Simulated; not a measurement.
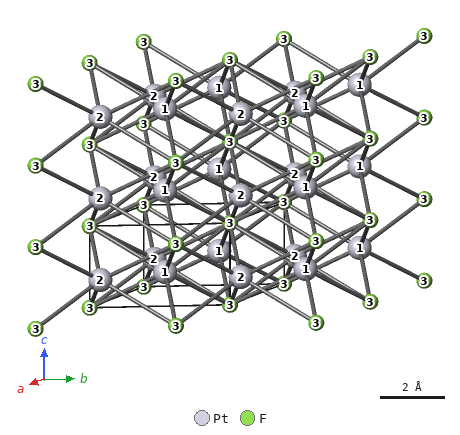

Crystalline Pt2F (a generated structure, set up in P6/mmm) (coarse preliminary run), before the relaxation. A ball-and-stick model of the cell of the calculation, repeated 2 × 2 × 3 with one cell outlined, seen from a free direction.

Computed with an electronic-structure code, DFT PBE, scalar-relativistic, plane waves, PAW.

Input file:
```yaml
crystal:
  lattice:
    - [4.4399144767, 0.0, 0.0]
    - [-2.2199572384, 3.8450787275, 0.0]
    - [0.0, 0.0, 2.5926866657]
  atoms:
    - { symbol: Pt, position: [0.3333333333, 0.6666666667, 0.5] }
    - { symbol: Pt, position: [0.6666666667, 0.3333333333, 0.5] }
    - { symbol: F, position: [0.0, 0.0, 0.0] }
basis:
  ecutwfc: 420
kpoints:
  mp_grid: { grid: [6, 6, 6] }
hamiltonian:
  xc: pbe
scf:
  occupations: { method: gaussian, width: 0.1 }
  lower_state_search: "off"
output:
  forces: true
  stress: true
  eigenvalues: true
relax:
  adjacent_minimum: "off"
  f_tol: 0.04
  max_steps: 70
  cell: { stress_tol: 0.4 }
```

Launched with:
```bash
dft run input.yaml --threads 1 --pin off --max-ram 2048MiB --backend cpu --events-out ev --progress --plain --runs-dir out
```

**Predict the outcome.**

The atoms keep their places relative to the cell (all moves are under 0.005 Å). Cell: a = b 4.440 → 4.419 Å (−0.5 %), c 2.593 → 2.650 Å (+2.2 %). Volume +1.3 %. Near-neighbour distances that change, for instance: Pt1–Pt1 2.593 → 2.650 Å, Pt1–Pt2 2.563 → 2.551 Å. The space group stays P6/mmm (No. 191). After 3 accepted moves (4 points after the start) the energy has fallen by 8.6 meV per atom. All forces vanish by symmetry, so only the cell relaxes. The pressure goes from 2.29 to 0.07 GPa. The SCF was repeated once at an unchanged geometry on a basis and grid sized afresh for the cell, which shifted the energy by 0.5 meV per atom at most. The run took 18 s on 1 thread of Arm Neoverse N1, with other jobs on the host, peak memory 0.31 GiB.

History of the run:

| step | E − E(0), meV/atom | pressure, GPa | volume, Å³/atom | note |
| --- | --- | --- | --- | --- |
| 0 | 0.00 | 2.29 | 14.754 |  |
| 1 | -5.52 | -1.91 | 15.126 |  |
| 2 | -8.03 | -0.22 | 14.962 |  |
| 3 | -8.11 | 0.01 | 14.940 |  |
| 4 | -8.62 | 0.07 | 14.940 | same geometry, new basis |

The structure at the end:

```
Pt F
1.0
     4.41923    0.00000    0.00000
    -2.20962    3.82717    0.00000
     0.00000    0.00000    2.65009
Pt F
2 1
Direct
  0.33333 0.66667 0.50000
  0.66667 0.33333 0.50000
  0.00000 0.00000 0.00000
```

The end point in the same view:

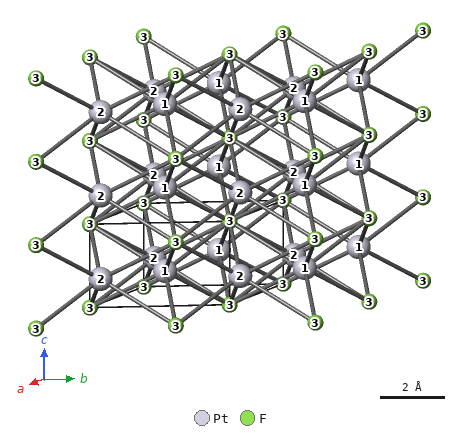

Limits of the set-up: the k-point mesh may be coarse for a cell with partly filled bands.
